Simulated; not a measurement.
# Geometry relaxation, with input and output: Rb₂PtH₆ (part 1 of 2)

- system: Rb₂PtH₆ (P-31m, 9 atoms in the cell)
- method: DFT PBE, scalar-relativistic, plane waves, PAW, no spin polarisation

The structure was made by swapping elements on the sites of another compound; it need not be a known phase. It belongs to a series of runs on one base structure; here: Li2ZrF6 type (P-31m, No. 162).

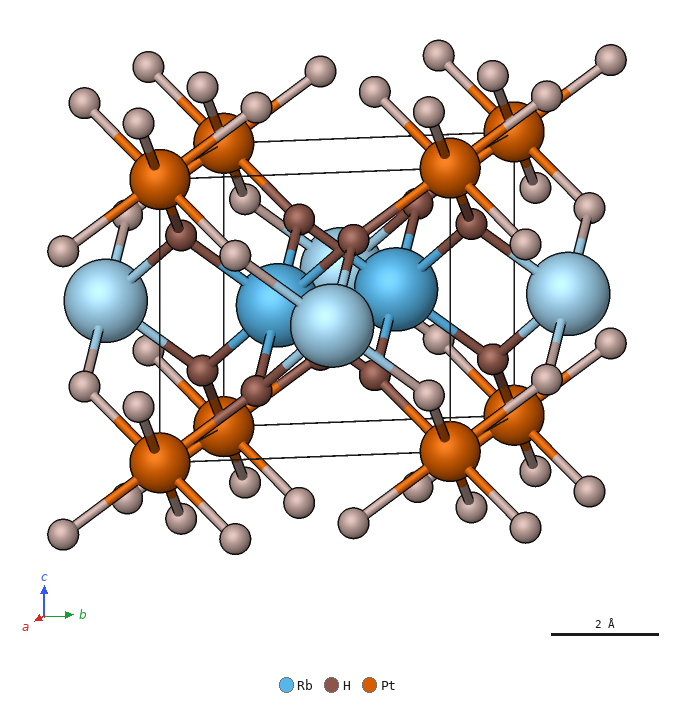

**Figure 1.** The structure as given in the input (ball-and-stick view of the cell of the calculation, seen slightly off an axis; neighbours outside the cell are drawn fainter). Near neighbours in the crystal (not all of them lie inside the picture): Rb has 6 H at 2.36 Å; H has 1 Pt at 2.30 Å and 2 Rb at 2.36 Å; Pt has 6 H at 2.30 Å.

Input:
```yaml
crystal:
  lattice:
    - [5.7155197454, 0.0, 0.0]
    - [-2.8577598727, 4.9497852954, 0.0]
    - [0.0, 0.0, 5.3482558099]
  atoms:
    - { symbol: Rb, position: [0.3333333333, 0.6666666667, 0.5] }
    - { symbol: Rb, position: [0.6666666667, 0.3333333333, 0.5] }
    - { symbol: H, position: [0.333, 0.0, 0.24] }
    - { symbol: H, position: [0.0, 0.333, 0.24] }
    - { symbol: H, position: [0.667, 0.667, 0.24] }
    - { symbol: H, position: [0.0, 0.667, 0.76] }
    - { symbol: H, position: [0.667, 0.0, 0.76] }
    - { symbol: H, position: [0.333, 0.333, 0.76] }
    - { symbol: Pt, position: [0.0, 0.0, 0.0] }
basis:
  ecutwfc: 420
kpoints:
  mp_grid: { grid: [6, 6, 4] }
hamiltonian:
  xc: pbe
scf:
  occupations: { method: gaussian, width: 0.1 }
  lower_state_search: "off"
output:
  forces: true
  stress: true
  eigenvalues: true
relax:
  adjacent_minimum: "off"
  f_tol: 0.04
  max_steps: 70
  cell: { stress_tol: 0.4 }
```

Hardware: 1 thread of Arm Neoverse V1, 24 GiB of memory available, shared host.

Launched with:
```bash
dft run input.yaml --threads 1 --pin off --max-ram 2560MiB --backend cpu --events-out ev --progress --plain --runs-dir out
```

What the program printed:
```
Engine: dft, aarch64-unknown-linux-gnu
Pseudopotentials: kind: paw
Pseudopotential: Rb, paw, valence charge 9, recommended cutoff 420 eV (normal), Rb.paw
Pseudopotential: H, paw, valence charge 1, recommended cutoff 420 eV (normal), H.paw
Pseudopotential: Pt, paw, valence charge 18, recommended cutoff 420 eV (normal), Pt.paw
Functional definition: PBE
  parameter kappa = 0.804
  parameter beta = 0.06672455060314922
  exchange = pbe_x(kappa = kappa, mu = beta*pi^2/3)
  correlation = pbe_c(beta = beta)
Crystal: 9 atoms, lattice volume = 151.305 Å³
Basis set: ecut = 420 eV, 2957 PW (Γ), exchange–correlation on 80×80×72 points (8 copies of the dense FFT grid, shifted against one another)
Bands: 30, of which v1, the nominal top of the filled ones, is band 21 counted from 1 (20 counted from 0)
Symmetry: 12 space group operations
Space group: P-31m (ITA 162), of the structure as read, at distance tolerance 5.3e-5 Å
k-points: 24 of 144
Non-local potential: Rb, projectors of the file, l = 0: 3, l = 1: 2, l = 2: 2
Non-local potential: H, projectors of the file, l = 0: 2, l = 1: 1
Non-local potential: Pt, projectors of the file, l = 0: 3, l = 1: 2, l = 2: 2, l = 3: 1
PAW form: soft (Blöchl's): semilocal exchange-correlation on the pseudo side does not see the compensation charge
PAW one-centre angular grid: Rb, 110 points (default); XC on 64 Gauss nodes
PAW one-centre angular grid: H, 110 points (default); XC on 64 Gauss nodes
PAW one-centre angular grid: Pt, 590 points (default); XC on 64 Gauss nodes
Initial density: superposition of atomic densities (neutral atoms: chi_scale 0, normalization atom), corrected by the library's trained network
Initial wavefunctions: pseudopotential atomic-orbital guess
Functional: x = pbe(κ = 0.804, μ = 0.2195149727645171), c = pbe(β = 0.06672455060314922)
SCF iter   1: F=—  HF=-19145.967762 eV  |F-HF|=—  |Δ(HF+E_count)|=         —  Δρ=1.09e-2  dr2=2.63e-1  ethr=1.77e-3  ⟨swp⟩=6.6  Hψ=3505  notcnv=0  defer=15
preconditioner: auto → Resta (q_TF=auto, 2.204 Å⁻¹)  ε∞=3.7  [insulator: Δε(μ)=1.038 eV  Ē_g=10.029 eV  σ=0.100 eV  W_gap=1.00  n_scr=26 (ndim 8)  ℏωp=16.5 eV  f_vac=0.041  D(μ)=0.00/eV (n_scr^D=0)  ε∞_Penn≈3.7]
SCF iter   2: F=—  HF=-19145.962444 eV  |F-HF|=—  |Δ(HF+E_count)|=   5.32e-3  Δρ=1.16e-2  dr2=2.62e-1  ethr=6.27e-4  ⟨swp⟩=2.0  Hψ=1227  notcnv=0  defer=63
SCF iter   3: F=—  HF=-19145.930772 eV  |F-HF|=—  |Δ(HF+E_count)|=   3.17e-2  Δρ=4.01e-3  dr2=6.88e-3  ethr=6.23e-4  ⟨swp⟩=2.0  Hψ=717  notcnv=0  defer=63
SCF iter   4: F=—  HF=-19145.930880 eV  |F-HF|=—  |Δ(HF+E_count)|=   1.08e-4  Δρ=5.32e-4  dr2=6.65e-4  ethr=1.64e-5  ⟨swp⟩=1.1  Hψ=885  notcnv=0  defer=44
SCF iter   5: F=—  HF=-19145.930843 eV  |F-HF|=—  |Δ(HF+E_count)|=   3.67e-5  Δρ=1.27e-4  dr2=2.13e-5  ethr=1.58e-6  ⟨swp⟩=2.1  Hψ=713  notcnv=0  defer=44
SCF iter   6: F=—  HF=-19145.930842 eV  |F-HF|=—  |Δ(HF+E_count)|=   6.75e-7  Δρ=4.51e-5  dr2=3.53e-6  ethr=5.07e-8  ⟨swp⟩=2.8  Hψ=1061  notcnv=0  defer=44
SCF iter   7: F=—  HF=-19145.930842 eV  |F-HF|=—  |Δ(HF+E_count)|=   2.22e-9  Δρ=9.93e-6  dr2=1.66e-7  ethr=8.41e-9  ⟨swp⟩=2.0  Hψ=951  notcnv=0  defer=44
SCF iter   8: F=-19145.930842 eV  HF=-19145.930842 eV  |F-HF|=3.80e-9  |Δ(HF+E_count)|=   6.17e-8  Δρ=2.15e-6  dr2=9.57e-9  ethr=2.38e-10  ⟨swp⟩=10.5  Hψ=3476  notcnv=0
SCF 1 converged in 8 iterations: F = -19145.930842 eV  dr2 = 9.57e-9
  greatest PAW one-centre occupation: 1.000 electrons in one spin orbital (limit 2), on the Pt atom at site 8 (counted from 0), in its partial waves of l = 0
relax step   1: F+E_penalty+E_count = -19145.93084231 eV  Δ(F+E_penalty+E_count) = +0.000e0 eV  max|allowed force component| = 2.411e0 eV/Å  Δτ_max = 0.0000 Å  P = -4.883 GPa  Ω = 151.305 Å³  (8 SCF iters, dr2 threshold 1.00e-7 eV, accepted)
Crystal: 9 atoms, lattice volume = 146.559 Å³
Basis set: ecut = 420 eV, 2849 PW (Γ), exchange–correlation on 80×80×72 points (8 copies of the dense FFT grid, shifted against one another)
Initial density: handed on by an earlier stage of this run
Initial wavefunctions: those handed on with the density
iter 1 solved again at ethr=5.78e-4 eV; its pass at ethr=3.10e-3 eV (dr2=2.43e-1 eV) is discarded
SCF iter   1: F=—  HF=-19149.784178 eV  |F-HF|=—  |Δ(HF+E_count)|=         —  Δρ=1.31e-2  dr2=2.33e-1  ethr=5.78e-4  ⟨swp⟩=1.8  Hψ=3806  notcnv=0
preconditioner: auto → Resta (q_TF=auto, 2.215 Å⁻¹)  ε∞=3.5  [insulator: Δε(μ)=2.058 eV  Ē_g=10.644 eV  σ=0.100 eV  W_gap=1.00  n_scr=20 (ndim 8)  ℏωp=16.8 eV  f_vac=0.034  D(μ)=0.00/eV (n_scr^D=0)  ε∞_Penn≈3.5]
SCF iter   2: F=—  HF=-19149.740095 eV  |F-HF|=—  |Δ(HF+E_count)|=   4.41e-2  Δρ=6.34e-3  dr2=9.99e-2  ethr=5.56e-4  ⟨swp⟩=2.0  Hψ=967  notcnv=0
SCF iter   3: F=—  HF=-19149.725214 eV  |F-HF|=—  |Δ(HF+E_count)|=   1.49e-2  Δρ=4.67e-3  dr2=3.52e-2  ethr=2.38e-4  ⟨swp⟩=2.0  Hψ=845  notcnv=0
SCF iter   4: F=—  HF=-19149.717848 eV  |F-HF|=—  |Δ(HF+E_count)|=   7.37e-3  Δρ=4.62e-4  dr2=2.64e-4  ethr=8.37e-5  ⟨swp⟩=2.0  Hψ=1049  notcnv=0
SCF iter   5: F=—  HF=-19149.717900 eV  |F-HF|=—  |Δ(HF+E_count)|=   5.28e-5  Δρ=1.15e-4  dr2=2.32e-5  ethr=6.28e-7  ⟨swp⟩=2.0  Hψ=1126  notcnv=0
SCF iter   6: F=—  HF=-19149.717917 eV  |F-HF|=—  |Δ(HF+E_count)|=   1.66e-5  Δρ=2.57e-5  dr2=1.01e-6  ethr=5.52e-8  ⟨swp⟩=2.0  Hψ=1007  notcnv=0
SCF iter   7: F=-19149.717918 eV  HF=-19149.717918 eV  |F-HF|=1.01e-7  |Δ(HF+E_count)|=   6.46e-7  Δρ=8.25e-6  dr2=1.16e-7  ethr=2.14e-9  ⟨swp⟩=9.3  Hψ=3527  notcnv=0
SCF 2 converged in 7 iterations: F = -19149.717918 eV  dr2 = 1.16e-7
relax step   2: F+E_penalty+E_count = -19149.71791787 eV  Δ(F+E_penalty+E_count) = -3.787e0 eV  max|allowed force component| = 2.465e0 eV/Å  Δτ_max = 0.1958 Å  P = -6.684 GPa  Ω = 146.559 Å³  energy of the carried Pulay correction = +2.238e-3 eV  (7 SCF iters, dr2 threshold 9.00e-7 eV, accepted)
Crystal: 9 atoms, lattice volume = 140.820 Å³
Basis set: ecut = 420 eV, 2777 PW (Γ), exchange–correlation on 80×80×72 points (8 copies of the dense FFT grid, shifted against one another)
iter 1 solved again at ethr=5.51e-4 eV; its pass at ethr=3.10e-3 eV (dr2=2.31e-1 eV) is discarded
SCF iter   1: F=—  HF=-19153.227896 eV  |F-HF|=—  |Δ(HF+E_count)|=         —  Δρ=1.38e-2  dr2=2.35e-1  ethr=5.51e-4  ⟨swp⟩=1.5  Hψ=3850  notcnv=0
preconditioner: auto → Resta (q_TF=auto, 2.230 Å⁻¹)  ε∞=3.3  [insulator: Δε(μ)=3.246 eV  Ē_g=11.336 eV  σ=0.100 eV  W_gap=1.00  n_scr=20 (ndim 8)  ℏωp=17.1 eV  f_vac=0.033  D(μ)=0.00/eV (n_scr^D=0)  ε∞_Penn≈3.3]
SCF iter   2: F=—  HF=-19153.176228 eV  |F-HF|=—  |Δ(HF+E_count)|=   5.17e-2  Δρ=7.02e-3  dr2=7.65e-2  ethr=5.51e-4  ⟨swp⟩=2.0  Hψ=768  notcnv=0
SCF iter   3: F=—  HF=-19153.161585 eV  |F-HF|=—  |Δ(HF+E_count)|=   1.46e-2  Δρ=3.73e-3  dr2=3.24e-2  ethr=1.82e-4  ⟨swp⟩=2.6  Hψ=1136  notcnv=0
SCF iter   4: F=—  HF=-19153.155817 eV  |F-HF|=—  |Δ(HF+E_count)|=   5.77e-3  Δρ=5.91e-4  dr2=2.96e-4  ethr=7.71e-5  ⟨swp⟩=2.0  Hψ=916  notcnv=0  defer=2
SCF iter   5: F=—  HF=-19153.155923 eV  |F-HF|=—  |Δ(HF+E_count)|=   1.06e-4  Δρ=2.27e-4  dr2=8.53e-5  ethr=7.05e-7  ⟨swp⟩=2.1  Hψ=1282  notcnv=0  defer=2
SCF iter   6: F=—  HF=-19153.155906 eV  |F-HF|=—  |Δ(HF+E_count)|=   1.75e-5  Δρ=3.28e-5  dr2=2.52e-6  ethr=2.03e-7  ⟨swp⟩=2.0  Hψ=868  notcnv=0  defer=2
SCF iter   7: F=-19153.155907 eV  HF=-19153.155907 eV  |F-HF|=7.74e-8  |Δ(HF+E_count)|=   1.15e-6  Δρ=4.83e-6  dr2=4.58e-8  ethr=2.14e-9  ⟨swp⟩=9.0  Hψ=3541  notcnv=0
SCF 3 converged in 7 iterations: F = -19153.155907 eV  dr2 = 4.58e-8
relax step   3: F+E_penalty+E_count = -19153.15590678 eV  Δ(F+E_penalty+E_count) = -3.438e0 eV  max|allowed force component| = 1.978e0 eV/Å  Δτ_max = 0.1944 Å  P = -5.370 GPa  Ω = 140.820 Å³  energy of the carried Pulay correction = +5.040e-3 eV  (7 SCF iters, dr2 threshold 9.00e-7 eV, accepted)
Crystal: 9 atoms, lattice volume = 134.999 Å³
Basis set: ecut = 420 eV, 2657 PW (Γ), exchange–correlation on 80×80×72 points (8 copies of the dense FFT grid, shifted against one another)
iter 1 solved again at ethr=7.99e-4 eV; its pass at ethr=3.10e-3 eV (dr2=3.36e-1 eV) is discarded
SCF iter   1: F=—  HF=-19155.037111 eV  |F-HF|=—  |Δ(HF+E_count)|=         —  Δρ=1.70e-2  dr2=3.38e-1  ethr=7.99e-4  ⟨swp⟩=1.0  Hψ=3919  notcnv=0
preconditioner: auto → Resta (q_TF=auto, 2.246 Å⁻¹)  ε∞=3.1  [insulator: Δε(μ)=4.381 eV  Ē_g=12.080 eV  σ=0.100 eV  W_gap=1.00  n_scr=20 (ndim 8)  ℏωp=17.5 eV  f_vac=0.037  D(μ)=0.00/eV (n_scr^D=0)  ε∞_Penn≈3.1]
SCF iter   2: F=—  HF=-19154.965254 eV  |F-HF|=—  |Δ(HF+E_count)|=   7.19e-2  Δρ=8.91e-3  dr2=8.01e-2  ethr=7.99e-4  ⟨swp⟩=2.3  Hψ=853  notcnv=0
SCF iter   3: F=—  HF=-19154.945374 eV  |F-HF|=—  |Δ(HF+E_count)|=   1.99e-2  Δρ=2.35e-3  dr2=1.09e-2  ethr=1.91e-4  ⟨swp⟩=2.0  Hψ=1056  notcnv=0
SCF iter   4: F=—  HF=-19154.943232 eV  |F-HF|=—  |Δ(HF+E_count)|=   2.14e-3  Δρ=4.69e-4  dr2=3.00e-4  ethr=2.60e-5  ⟨swp⟩=2.0  Hψ=928  notcnv=0
SCF iter   5: F=—  HF=-19154.943258 eV  |F-HF|=—  |Δ(HF+E_count)|=   2.60e-5  Δρ=1.44e-4  dr2=6.96e-5  ethr=7.15e-7  ⟨swp⟩=2.3  Hψ=1015  notcnv=0  defer=1
SCF iter   6: F=—  HF=-19154.943247 eV  |F-HF|=—  |Δ(HF+E_count)|=   1.08e-5  Δρ=2.38e-5  dr2=1.93e-6  ethr=1.66e-7  ⟨swp⟩=2.0  Hψ=849  notcnv=0  defer=1
SCF iter   7: F=-19154.943248 eV  HF=-19154.943248 eV  |F-HF|=3.57e-8  |Δ(HF+E_count)|=   9.93e-7  Δρ=5.28e-6  dr2=6.01e-8  ethr=2.14e-9  ⟨swp⟩=9.0  Hψ=3555  notcnv=0
SCF 4 converged in 7 iterations: F = -19154.943248 eV  dr2 = 6.01e-8
relax step   4: F+E_penalty+E_count = -19154.94324821 eV  Δ(F+E_penalty+E_count) = -1.787e0 eV  max|allowed force component| = 1.613e-1 eV/Å  Δτ_max = 0.1960 Å  P = +2.182 GPa  Ω = 134.999 Å³  energy of the carried Pulay correction = +7.998e-3 eV  (7 SCF iters, dr2 threshold 9.00e-7 eV, accepted)
Crystal: 9 atoms, lattice volume = 139.448 Å³
iter 1 solved again at ethr=2.78e-4 eV; its pass at ethr=3.10e-3 eV (dr2=1.17e-1 eV) is discarded
SCF iter   1: F=—  HF=-19155.170107 eV  |F-HF|=—  |Δ(HF+E_count)|=         —  Δρ=8.46e-3  dr2=1.18e-1  ethr=2.78e-4  ⟨swp⟩=1.0  Hψ=4376  notcnv=0
preconditioner: auto → Resta (q_TF=auto, 2.234 Å⁻¹)  ε∞=3.1  [insulator: Δε(μ)=4.183 eV  Ē_g=11.958 eV  σ=0.100 eV  W_gap=1.00  n_scr=26 (ndim 8)  ℏωp=17.2 eV  f_vac=0.073  D(μ)=0.00/eV (n_scr^D=0)  ε∞_Penn≈3.1]
SCF iter   2: F=—  HF=-19155.149085 eV  |F-HF|=—  |Δ(HF+E_count)|=   2.10e-2  Δρ=4.22e-3  dr2=1.41e-2  ethr=2.78e-4  ⟨swp⟩=2.0  Hψ=1050  notcnv=0
SCF iter   3: F=—  HF=-19155.147021 eV  |F-HF|=—  |Δ(HF+E_count)|=   2.06e-3  Δρ=1.97e-3  dr2=3.44e-3  ethr=3.37e-5  ⟨swp⟩=2.0  Hψ=1065  notcnv=0
SCF iter   4: F=—  HF=-19155.146606 eV  |F-HF|=—  |Δ(HF+E_count)|=   4.15e-4  Δρ=2.19e-4  dr2=5.43e-5  ethr=8.20e-6  ⟨swp⟩=2.0  Hψ=891  notcnv=0
SCF iter   5: F=—  HF=-19155.146567 eV  |F-HF|=—  |Δ(HF+E_count)|=   3.87e-5  Δρ=4.24e-5  dr2=2.43e-6  ethr=1.29e-7  ⟨swp⟩=2.0  Hψ=901  notcnv=0
SCF iter   6: F=-19155.146569 eV  HF=-19155.146569 eV  |F-HF|=7.92e-8  |Δ(HF+E_count)|=   2.02e-6  Δρ=1.06e-5  dr2=1.47e-7  ethr=2.14e-9  ⟨swp⟩=8.8  Hψ=3452  notcnv=0
SCF 5 converged in 6 iterations: F = -19155.146569 eV  dr2 = 1.47e-7
relax step   5: F+E_penalty+E_count = -19155.14656899 eV  Δ(F+E_penalty+E_count) = -2.033e-1 eV  max|allowed force component| = 8.363e-2 eV/Å  Δτ_max = 0.0770 Å  P = +2.153 GPa  Ω = 139.448 Å³  energy of the carried Pulay correction = +5.727e-3 eV  (6 SCF iters, dr2 threshold 9.00e-7 eV, accepted)
Crystal: 9 atoms, lattice volume = 147.386 Å³
Basis set: ecut = 420 eV, 2877 PW (Γ), exchange–correlation on 80×80×72 points (8 copies of the dense FFT grid, shifted against one another)
iter 1 solved again at ethr=4.58e-4 eV; its pass at ethr=3.10e-3 eV (dr2=1.93e-1 eV) is discarded
SCF iter   1: F=—  HF=-19155.310121 eV  |F-HF|=—  |Δ(HF+E_count)|=         —  Δρ=1.11e-2  dr2=1.96e-1  ethr=4.58e-4  ⟨swp⟩=1.0  Hψ=4459  notcnv=0
preconditioner: auto → Resta (q_TF=auto, 2.213 Å⁻¹)  ε∞=3.0  [insulator: Δε(μ)=3.877 eV  Ē_g=11.749 eV  σ=0.100 eV  W_gap=1.00  n_scr=26 (ndim 8)  ℏωp=16.8 eV  f_vac=0.096  D(μ)=0.00/eV (n_scr^D=0)  ε∞_Penn≈3.0]
SCF iter   2: F=—  HF=-19155.276482 eV  |F-HF|=—  |Δ(HF+E_count)|=   3.36e-2  Δρ=5.54e-3  dr2=2.74e-2  ethr=4.58e-4  ⟨swp⟩=2.1  Hψ=1130  notcnv=0
SCF iter   3: F=—  HF=-19155.272925 eV  |F-HF|=—  |Δ(HF+E_count)|=   3.56e-3  Δρ=2.69e-3  dr2=6.13e-3  ethr=6.53e-5  ⟨swp⟩=2.0  Hψ=1297  notcnv=0
SCF iter   4: F=—  HF=-19155.272567 eV  |F-HF|=—  |Δ(HF+E_count)|=   3.58e-4  Δρ=1.18e-3  dr2=1.17e-3  ethr=1.46e-5  ⟨swp⟩=1.1  Hψ=672  notcnv=0
SCF iter   5: F=—  HF=-19155.272479 eV  |F-HF|=—  |Δ(HF+E_count)|=   8.86e-5  Δρ=2.56e-4  dr2=6.55e-5  ethr=2.79e-6  ⟨swp⟩=2.1  Hψ=733  notcnv=0
SCF iter   6: F=—  HF=-19155.272397 eV  |F-HF|=—  |Δ(HF+E_count)|=   8.11e-5  Δρ=2.87e-5  dr2=8.44e-7  ethr=2.14e-9  ⟨swp⟩=8.6  Hψ=4106  notcnv=0
SCF iter   7: F=-19155.272398 eV  HF=-19155.272398 eV  |F-HF|=1.78e-8  |Δ(HF+E_count)|=   2.60e-7  Δρ=3.89e-6  dr2=1.67e-8  ethr=2.01e-9  ⟨swp⟩=3.0  Hψ=2548  notcnv=0
SCF 6 converged in 7 iterations: F = -19155.272398 eV  dr2 = 1.67e-8
relax step   6: F+E_penalty+E_count = -19155.27239765 eV  Δ(F+E_penalty+E_count) = -1.258e-1 eV  max|allowed force component| = 3.829e-2 eV/Å  Δτ_max = 0.1016 Å  P = +0.318 GPa  Ω = 147.386 Å³  energy of the carried Pulay correction = +1.843e-3 eV  (7 SCF iters, dr2 threshold 9.00e-7 eV, accepted)
Basis set: ecut = 420 eV, 2877 PW (Γ), exchange–correlation on 90×90×64 points (8 copies of the dense FFT grid, shifted against one another)
Initial wavefunctions: pseudopotential atomic-orbital guess (no wavefunctions were taken with the density)
iter 1 solved again at ethr=3.03e-7 eV; its pass at ethr=3.10e-3 eV (dr2=1.27e-4 eV) is discarded
SCF iter   1: F=—  HF=-19155.271740 eV  |F-HF|=—  |Δ(HF+E_count)|=         —  Δρ=3.10e-4  dr2=1.00e-5  ethr=3.03e-7  ⟨swp⟩=3.5  Hψ=5580  notcnv=0
preconditioner: auto → Resta (q_TF=auto, 2.213 Å⁻¹)  ε∞=3.1  [insulator: Δε(μ)=3.884 eV  Ē_g=11.657 eV  σ=0.100 eV  W_gap=1.00  n_scr=26 (ndim 8)  ℏωp=16.8 eV  f_vac=0.089  D(μ)=0.00/eV (n_scr^D=0)  ε∞_Penn≈3.1]
SCF iter   2: F=—  HF=-19155.273973 eV  |F-HF|=—  |Δ(HF+E_count)|=   2.23e-3  Δρ=1.58e-4  dr2=2.47e-6  ethr=2.38e-8  ⟨swp⟩=2.0  Hψ=1080  notcnv=0
SCF iter   3: F=—  HF=-19155.274732 eV  |F-HF|=—  |Δ(HF+E_count)|=   7.59e-4  Δρ=1.69e-5  dr2=4.16e-7  ethr=5.89e-9  ⟨swp⟩=2.0  Hψ=1078  notcnv=0
SCF iter   4: F=—  HF=-19155.274734 eV  |F-HF|=—  |Δ(HF+E_count)|=   1.93e-6  Δρ=4.65e-6  dr2=9.95e-9  ethr=9.90e-10  ⟨swp⟩=2.0  Hψ=921  notcnv=0
SCF iter   5: F=-19155.274734 eV  HF=-19155.274734 eV  |F-HF|=4.12e-9  |Δ(HF+E_count)|=   1.29e-7  Δρ=8.26e-7  dr2=7.74e-10  ethr=1.37e-11  ⟨swp⟩=6.1  Hψ=2914  notcnv=0
SCF 7 converged in 5 iterations: F = -19155.274734 eV  dr2 = 7.74e-10
relax step   7: F+E_penalty+E_count = -19155.27473439 eV  Δ(F+E_penalty+E_count) = -2.337e-3 eV  max|allowed force component| = 3.817e-2 eV/Å  Δτ_max = 0.0000 Å  P = +0.337 GPa  Ω = 147.386 Å³  stress off target by 3.95e-1 GPa  SCF on the basis re-selected at this cell (its energy is not comparable with the rows above)  (5 SCF iters)
```

Timing: the PBE cell relaxation behind this (9 atoms in its input) needed 45 s of wall time on one thread of Arm Neoverse V1. The machine was shared, and the program was a development build.
